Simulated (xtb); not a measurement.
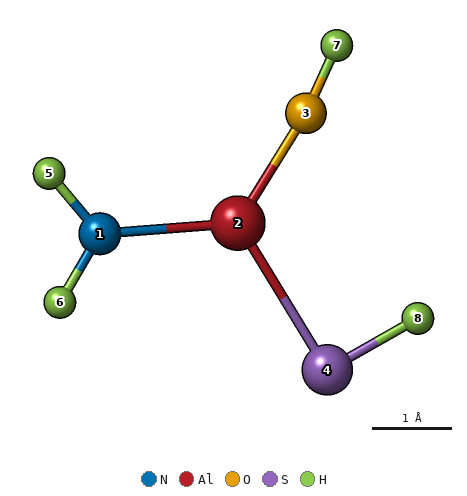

*The starting structure (ball-and-stick view, seen on its broad side; atoms are numbered from 1 in the order of the input). Sticks mark near contacts.*

# Molecular dynamics, with input and output: AlNH₄SO

System: AlNH₄SO.
Method: GFN2-xTB (xtb 6.7.1).

The starting geometry was optimised with GFN2-xTB.

## Output
```
* xtb version 6.7.1
   ID    Z sym.   atoms
    1    7 n      1
    2   13 al     2
    3    8 o      3
    4   16 s      4
    5    1 h      5-8

           -------------------------------------------------
          |                Calculation Setup                |
           -------------------------------------------------

          program call               : xtb struc.tmol --gfn 2 --uhf 0 -I input.inp --md
          coordinate file            : struc.tmol
          omp threads                :                     1

           -------------------------------------------------
          |                 G F N 2 - x T B                 |
           -------------------------------------------------

      * Hamiltonian:
        H0-scaling (s, p, d)           1.850000    2.230000    2.230000
        zeta-weighting                 0.500000
      * Dispersion:
        s8                             2.700000
        a1                             0.520000
        a2                             5.000000
        s9                             5.000000
      * Repulsion:
        kExp                           1.500000    1.000000
        rExp                           1.000000
      * Coulomb:
        alpha                          2.000000
        third order                    shell-resolved
        anisotropic                    true
        a3                             3.000000
        a5                             4.000000
        cn-shift                       1.200000
        cn-exp                         4.000000
        max-rad                        5.000000

          ...................................................
          :                      SETUP                      :
          :.................................................:
          :  # basis functions                  32          :
          :  # atomic orbitals                  30          :
          :  # shells                           14          :
          :  # electrons                        24          :
          :  max. iterations                   250          :
          :  Hamiltonian                  GFN2-xTB          :
          :  restarted?                      false          :
          :  GBSA solvation                  false          :
          :  PC potential                    false          :
          :  electronic temp.          300.0000000     K    :
          :  accuracy                    1.0000000          :
          :  -> integral cutoff          0.2500000E+02      :
          :  -> integral neglect         0.1000000E-07      :
          :  -> SCF convergence          0.1000000E-05 Eh   :
          :  -> wf. convergence          0.1000000E-03 e    :
          :  Broyden damping             0.4000000          :
          :  net charge                          0          :
          :  unpaired electrons                  0          :
          ...................................................

 iter      E             dE          RMSdq      gap      omega  full diag
   1    -13.4908063 -0.134908E+02  0.162E+01    3.51       0.0  T
   2    -13.5458962 -0.550899E-01  0.755E+00    4.21       1.0  T
   3    -13.5625987 -0.167025E-01  0.475E+00    3.67       1.0  T
   4    -13.5707858 -0.818709E-02  0.116E+00    3.70       1.0  T
   5    -13.5715942 -0.808386E-03  0.576E-01    3.83       1.0  T
   6    -13.5717032 -0.109068E-03  0.305E-01    3.77       1.0  T
   7    -13.5717754 -0.721145E-04  0.145E-01    3.81       1.0  T
   8    -13.5717601  0.152605E-04  0.775E-02    3.79       1.0  T
   9    -13.5717802 -0.201290E-04  0.265E-02    3.82       1.3  T
  10    -13.5717831 -0.287856E-05  0.646E-03    3.81       5.5  T
  11    -13.5717831 -0.176852E-07  0.216E-03    3.81      16.4  T
  12    -13.5717831 -0.226071E-07  0.470E-04    3.81      75.2  T
  13    -13.5717831  0.380274E-09  0.366E-04    3.81      96.5  T

   *** convergence criteria satisfied after 13 iterations ***

         #    Occupation            Energy/Eh            Energy/eV
      -------------------------------------------------------------
         1        2.0000           -0.6953523             -18.9215
       ...           ...                  ...                  ...
         6        2.0000           -0.4859506             -13.2234
         7        2.0000           -0.4711363             -12.8203
         8        2.0000           -0.4694236             -12.7737
         9        2.0000           -0.4645362             -12.6407
        10        2.0000           -0.4013152             -10.9203
        11        2.0000           -0.3844356             -10.4610
        12        2.0000           -0.3788125             -10.3080 (HOMO)
        13                         -0.2388284              -6.4989 (LUMO)
        14                         -0.1430178              -3.8917
        15                         -0.1182132              -3.2167
        16                         -0.0633168              -1.7229
        17                         -0.0227099              -0.6180
       ...                                ...                  ...
        30                          1.1615327              31.6069
      -------------------------------------------------------------
                  HL-Gap            0.1399841 Eh            3.8092 eV
             Fermi-level           -0.3088205 Eh           -8.4034 eV

 SCC (total)                   0 d,  0 h,  0 min,  0.010 sec
 SCC setup                      ...        0 min,  0.000 sec (  1.420%)
 Dispersion                     ...        0 min,  0.000 sec (  0.593%)
 classical contributions        ...        0 min,  0.000 sec (  0.242%)
 integral evaluation            ...        0 min,  0.002 sec ( 19.063%)
 iterations                     ...        0 min,  0.005 sec ( 53.305%)
 molecular gradient             ...        0 min,  0.002 sec ( 23.877%)
 printout                       ...        0 min,  0.000 sec (  1.306%)

         :::::::::::::::::::::::::::::::::::::::::::::::::::::
         ::                     SUMMARY                     ::
         :::::::::::::::::::::::::::::::::::::::::::::::::::::
         :: total energy             -13.460365046368 Eh    ::
         :: gradient norm              0.000075350223 Eh/a0 ::
         :: HOMO-LUMO gap              3.809161667192 eV    ::
         ::.................................................::
         :: SCC energy               -13.571778206448 Eh    ::
         :: -> isotropic ES            0.076755371977 Eh    ::
         :: -> anisotropic ES          0.002106222684 Eh    ::
         :: -> anisotropic XC          0.000307128720 Eh    ::
         :: -> dispersion             -0.003741871522 Eh    ::
         :: repulsion energy           0.111413160081 Eh    ::
         :: add. restraining           0.000000000000 Eh    ::
         :: total charge              -0.000000000000 e     ::
         :::::::::::::::::::::::::::::::::::::::::::::::::::::

           -------------------------------------------------
          |                Property Printout                |
           -------------------------------------------------

    * Orbital Energies and Occupations

         #    Occupation            Energy/Eh            Energy/eV
      -------------------------------------------------------------
         1        2.0000           -0.6953523             -18.9215
         2        2.0000           -0.6761289             -18.3984
         3        2.0000           -0.5905293             -16.0691
         4        2.0000           -0.5716395             -15.5551
         5        2.0000           -0.5052005             -13.7472
         6        2.0000           -0.4859506             -13.2234
         7        2.0000           -0.4711363             -12.8203
         8        2.0000           -0.4694236             -12.7737
         9        2.0000           -0.4645362             -12.6407
        10        2.0000           -0.4013152             -10.9203
        11        2.0000           -0.3844356             -10.4610
        12        2.0000           -0.3788125             -10.3080 (HOMO)
        13                         -0.2388284              -6.4989 (LUMO)
        14                         -0.1430178              -3.8917
        15                         -0.1182132              -3.2167
        16                         -0.0633168              -1.7229
        17                         -0.0227099              -0.6180
        18                         -0.0212869              -0.5792
        19                         -0.0098511              -0.2681
        20                          0.0259330               0.7057
        21                          0.0785286               2.1369
        22                          0.0785672               2.1379
        23                          0.1158214               3.1517
       ...                                ...                  ...
        30                          1.1615327              31.6069
      -------------------------------------------------------------
                  HL-Gap            0.1399841 Eh            3.8092 eV
             Fermi-level           -0.3088205 Eh           -8.4034 eV

     #   Z          covCN         q      C6AA      α(0)
     1   7 n        2.504    -0.406    30.586     8.213
     2  13 al       2.360     0.368   102.789    21.364
     3   8 o        1.542    -0.474    22.415     6.387
     4  16 s        1.762    -0.324   155.140    20.965
     5   1 h        0.861     0.169     1.281     1.773
     6   1 h        0.861     0.173     1.254     1.754
     7   1 h        0.807     0.308     0.698     1.313
     8   1 h        0.923     0.186     1.173     1.694

 Mol. C6AA /au·bohr⁶  :       1335.140802
 Mol. C8AA /au·bohr⁸  :      59941.373147
 Mol. α(0) /au        :         63.461751

Wiberg/Mayer (AO) data.
largest (>0.10) Wiberg bond orders for each atom

 ---------------------------------------------------------------------------
     #   Z sym  total        # sym  WBO       # sym  WBO       # sym  WBO
 ---------------------------------------------------------------------------
     1   7 n    3.245 --     2 al   1.275     6 h    0.930     5 h    0.927
     2  13 al   3.930 --     3 o    1.349     1 n    1.275     4 s    1.145
     3   8 o    2.281 --     2 al   1.349     7 h    0.862
     4  16 s    2.184 --     2 al   1.145     8 h    0.903
     5   1 h    0.972 --     1 n    0.927
     6   1 h    0.970 --     1 n    0.930
     7   1 h    0.905 --     3 o    0.862
     8   1 h    0.965 --     4 s    0.903
 ---------------------------------------------------------------------------

Topologies differ in total number of bonds
Writing topology from bond orders to xtbtopo.mol

molecular dipole:
                 x           y           z       tot (Debye)
 q only:        0.705       0.286       0.039
   full:        1.104       0.533       0.070       3.119
molecular quadrupole (traceless):
                xx          xy          yy          xz          yz          zz
 q only:       -0.325      -4.280       2.633      -0.463       0.499      -2.308
  q+dip:       -0.389      -7.945       3.444      -0.866       0.630      -3.055
   full:       -0.665      -7.310       2.071      -0.816       0.300      -1.406

           -------------------------------------------------
          | TOTAL ENERGY              -13.460365046368 Eh   |
          | GRADIENT NORM               0.000075350223 Eh/α |
          | HOMO-LUMO GAP               3.809161667192 eV   |
           -------------------------------------------------
           -------------------------------------------------
          |               Molecular Dynamics                |
           -------------------------------------------------
 trajectories on xtb.trj or xtb.trj.<n>

 MD time /ps        :    0.20
 dt /fs             :    0.25
 SCC accuracy       :    2.00
 temperature /K     :  500.00
 max steps          :   800
 block length (av.) :  5000
 dumpstep(trj) /fs  :   20.00    80
 dumpstep(coords)/fs: 1000.00  4000
 H atoms mass (amu) :     1
 # deg. of freedom  :    24
 SHAKE off
         time (ps)    <Epot>      Ekin   <T>   T     Etot       error
      0    0.00      0.00000   0.0950    0.    0.   -13.36536    0.0000
    200    0.05    -13.35602   0.0489 1315. 1286.   -13.37258    0.0000
    400    0.10    -13.38981   0.0601 1330. 1583.   -13.37472    0.0021
    600    0.15    -13.40218   0.0607 1364. 1598.   -13.37382    0.0012
 average properties
 Epot               :  -13.407000402239326
 Epot (accurate SCC):  -13.423515198260850
 Ekin               :   5.1079550311360813E-002
 Etot               :  -13.355920851927964
 T                  :   1344.1384558106017
 normal exit of md()

------------------------------------------------------------------------
------------------------------------------------------------------------
 total:
 *  cpu-time:     0 d,  0 h,  0 min,  4.406 sec
 * ratio c/w:     1.000 speedup
 SCF:
 *  cpu-time:     0 d,  0 h,  0 min,  0.010 sec
 * ratio c/w:     0.995 speedup
 MD:
 *  cpu-time:     0 d,  0 h,  0 min,  4.380 sec
 * ratio c/w:     1.000 speedup
```

## Standard error
```
normal termination of xtb
```

## Trajectory as extended XYZ (Å, eV, eV/Å), 10 frames, from step=0 to step=9
```
8
Properties=species:S:1:pos:R:3 step=0 time_fs=0.0 energy=-366.27519
N    -0.5422    1.5547    0.1590
Al    0.0310   -0.1145   -0.0185
O     1.5996   -0.6002   -0.0561
S    -1.4860   -1.6935   -0.2073
H     0.0370    2.3755    0.2548
H    -1.5138    1.8269    0.1791
H     2.5312   -0.7612   -0.0645
H    -0.5644   -2.6446   -0.3022
8
Properties=species:S:1:pos:R:3 step=1 time_fs=20.0 energy=-365.23579
N    -0.5487    1.6686    0.1473
Al   -0.0291   -0.0745   -0.0292
O     1.6465   -0.6711   -0.0441
S    -1.4282   -1.7500   -0.1857
H    -0.3036    2.3251   -0.5689
H    -0.9465    1.8879    1.0231
H     1.6020   -1.3844    0.5081
H    -0.7314   -1.7580   -1.3800
8
Properties=species:S:1:pos:R:3 step=2 time_fs=40.0 energy=-365.28990
N    -0.5399    1.7518    0.1353
Al   -0.0040   -0.0099   -0.0210
O     1.5101   -0.7256    0.0514
S    -1.3583   -1.8115   -0.2175
H    -0.9265    2.1220   -0.6729
H    -0.0653    2.0725    0.9197
H     1.9546   -1.5353    0.0761
H    -2.2013   -1.6540   -1.3041
8
Properties=species:S:1:pos:R:3 step=3 time_fs=60.0 energy=-365.42024
N    -0.4841    1.7719    0.1380
Al   -0.0551    0.0105   -0.0464
O     1.4646   -0.8272    0.1759
S    -1.3243   -1.8341   -0.2849
H    -1.3948    1.9456   -0.2073
H     0.3964    2.3118    0.0225
H     2.3394   -0.5623   -0.2023
H    -2.3450   -1.1679    0.2238
8
Properties=species:S:1:pos:R:3 step=4 time_fs=80.0 energy=-365.57580
N    -0.3962    1.7078    0.0728
Al   -0.0879   -0.0871   -0.0319
O     1.4578   -0.7305    0.1789
S    -1.3507   -1.7621   -0.3228
H    -1.2664    2.0819    0.4546
H    -0.1051    2.3756   -0.7266
H     2.2533   -0.4176    0.7365
H    -1.2762   -1.8390    1.0622
8
Properties=species:S:1:pos:R:3 step=5 time_fs=100.0 energy=-365.58140
N    -0.3953    1.5848   -0.0299
Al   -0.0453   -0.0914   -0.0251
O     1.5806   -0.5236    0.2900
S    -1.4795   -1.7603   -0.3069
H    -0.6241    2.2151    0.7142
H    -0.4683    2.3855   -0.7172
H     2.2320   -1.1164    0.7132
H    -0.5343   -2.8140   -0.2154
8
Properties=species:S:1:pos:R:3 step=6 time_fs=120.0 energy=-365.20853
N    -0.4802    1.6010   -0.1046
Al    0.0638   -0.1486   -0.0033
O     1.6958   -0.4201    0.4389
S    -1.5736   -1.8074   -0.2935
H    -0.1012    2.3886    0.4017
H    -0.8288    2.3389   -0.7481
H     2.1985   -1.0841    0.0698
H    -1.2396   -1.8009   -1.5845
8
Properties=species:S:1:pos:R:3 step=7 time_fs=140.0 energy=-365.95461
N    -0.4769    1.4876   -0.1310
Al    0.0740   -0.1991    0.0188
O     1.6819   -0.3967    0.4697
S    -1.5398   -1.7536   -0.3379
H     0.1230    2.2548   -0.5055
H    -1.3988    1.7676   -0.5463
H     2.5790   -0.5511    0.5363
H    -2.4556   -0.7758   -0.6409
8
Properties=species:S:1:pos:R:3 step=8 time_fs=160.0 energy=-365.28617
N    -0.5047    1.4324   -0.2486
Al    0.0789   -0.2733    0.0592
O     1.6377   -0.4426    0.4454
S    -1.4972   -1.6246   -0.3866
H    -0.2242    1.9900   -1.0599
H    -1.4611    1.5426    0.1891
H     2.0168   -0.0278    1.2452
H    -1.8887   -1.4382    0.9798
8
Properties=species:S:1:pos:R:3 step=9 time_fs=180.0 energy=-365.18734
N    -0.5898    1.4313   -0.3253
Al    0.0802   -0.1914    0.0249
O     1.7217   -0.5431    0.5683
S    -1.5477   -1.6053   -0.3578
H    -0.2402    1.7833   -1.1774
H    -1.2833    1.6969    0.3774
H     2.2881    0.0879    1.1377
H    -0.8869   -2.7066    0.1247
```

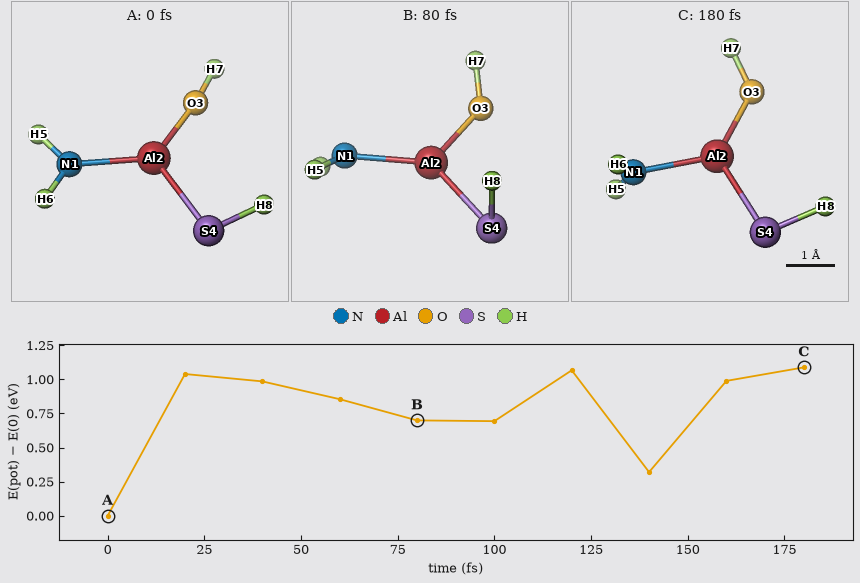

*Frames of the molecular dynamics (ball-and-stick, seen at a tilt) above the curves, on which the letters mark them.*

The trajectory kept here has 10 frames over 180 fs. The potential energy ends 1.088 eV above its first value. After an unweighted best fit of the last frame on the first, the root-mean-square displacement is 0.63 Å, and H6 has moved furthest (1.07 Å).

The run was set up as follows.

## Input file (struc.tmol)
```
$coord
     -1.024571710250      2.937957205956      0.300371967509  n
      0.058581509863     -0.216468127576     -0.034941036044  al
      3.022843703474     -1.134308106307     -0.106013635592  o
     -2.808208610239     -3.200270089315     -0.391759122896  s
      0.069900969350      4.489082203571      0.481540011077  h
     -2.860724099242      3.452340657079      0.338449948920  h
      4.783218074869     -1.438383937020     -0.121868437777  h
     -1.066637013784     -4.997645298230     -0.571037440339  h
$end
```

## File input.inp
```
$md
   temp=500
   time=0.2
   step=0.25
   dump=20
   hmass=1
   shake=0
   nvt=false
$end
```

Command:
```bash
xtb struc.tmol --gfn 2 --uhf 0 -I input.inp --md > run.log 2> xtb.err
```

## Summary

```csv
quantity,value
outcome,finished
trajectory,"10 frames kept, 180 fs"
electrons treated,24
potential energy (first step),−13.460365 hartree
dispersion energy (first step),−0.003742 hartree
basis functions (first step),32
hardware,"1 thread of Intel Xeon @ 2.70GHz, 189 GiB of memory available, shared host"
wall time,4.5 s
peak memory,0.071 GiB
```

## Notes

Settings noted for this run: method = gfn2-xtb; task = md; geo = {"prev": "A"}; x = {"md_temperature": 500, "md_time": 0.2, "time_step": 0.25, "md_dump": 20, "hydrogen_mass": 1, "shake": 0, "nvt": "false"}. So short a trajectory is not equilibrated.
